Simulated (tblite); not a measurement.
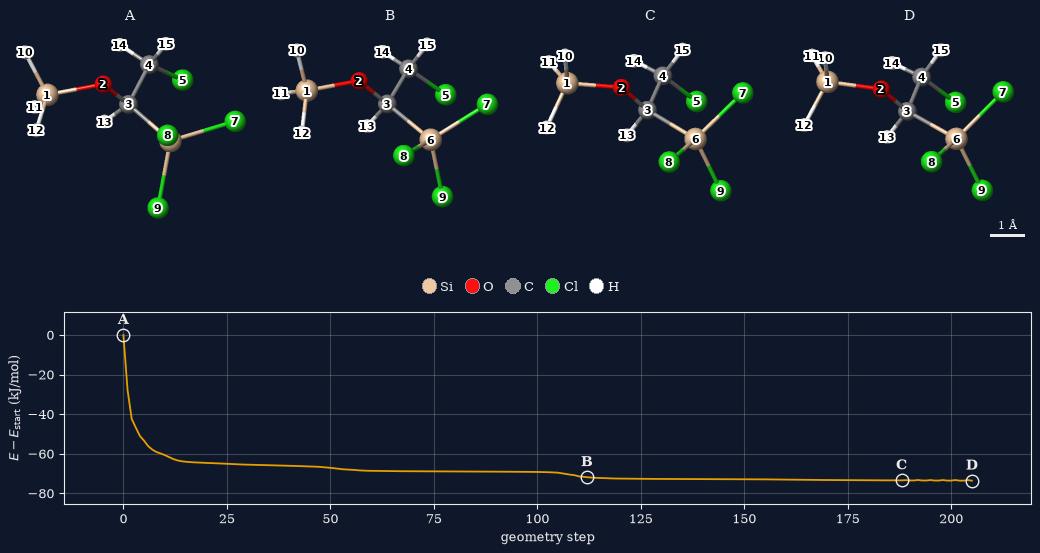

Frames of a relaxation of C$_{2}$H$_{6}$Cl$_{4}$OSi$_{2}$, marked on the history of the run. A ball-and-stick model, seen from a free direction.

Theory: tblite, GFN2-xTB geometry optimisation, gas phase. 

### What happens along the run?

After 205 geometry steps the energy has fallen by 73.5 kJ/mol. H11 moves most after the best rigid fit: 1.59 Å. By element the largest moves are H 1.59 Å, Cl 1.47 Å, C 0.54 Å, Si 0.42 Å, O 0.17 Å. Among the contacts that change: Cl5–Cl7 3.053 → 3.879 Å, C3–Si6 1.836 → 1.933 Å, Si6–Cl7 2.099 → 2.012 Å, Si6–Cl9 2.103 → 2.017 Å. Among the angles between lasting bonds that change: Si1–O2–C3 112.4° → 129.2°, Cl5–C4–H15 115.8° → 107.9°, O2–Si1–H10 104.9° → 98.1°. Among other motions, groups turn about C3–Si6 by about 45°, Si1–O2 by about 40°, O2–C3 by about 25°. From step 0 to 112: Cl7 moves most (1.10 Å), energy −71.8 kJ/mol. From step 112 to 188: H11 moves most (0.95 Å), energy −1.62 kJ/mol. From step 188 to 205: H atoms move most (0.21 Å), energy −0.13 kJ/mol.

The GFN2-xTB geometry optimisation behind this (15 atoms in its input) took 2.9 s of wall time on one thread of Arm Neoverse V1, with a peak memory of 0.18 GiB. The host was shared with other jobs, which can slow a run.
